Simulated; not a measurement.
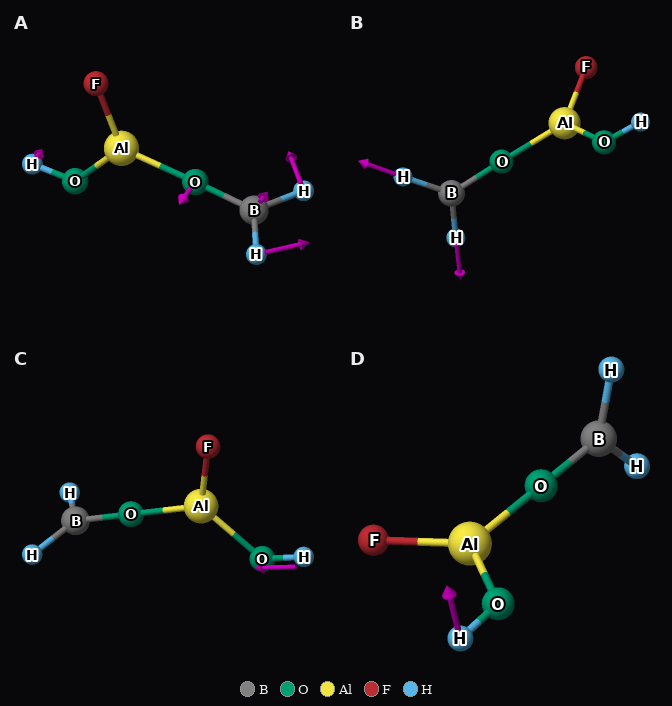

4 normal modes of one molecule or complex, as arrows. Harmonic vibrations computed with RKS PBE0-D4/def2-TZVP at a stationary point of the same level.

> Match the panels to the wavenumbers 66 cm⁻¹, 347 cm⁻¹, 2528 cm⁻¹, 3969 cm⁻¹.

A: 66 cm⁻¹
B: 2528 cm⁻¹, in-phase stretching of 2 B–H bonds
C: 3969 cm⁻¹, O–H stretching
D: 347 cm⁻¹

Run time: the PBE0-D4/def2-TZVP vibrational analysis behind this (8 atoms in its input) took 2.1 min on 2 threads of Arm Neoverse V1. The host was shared with other jobs. The program was a development build.
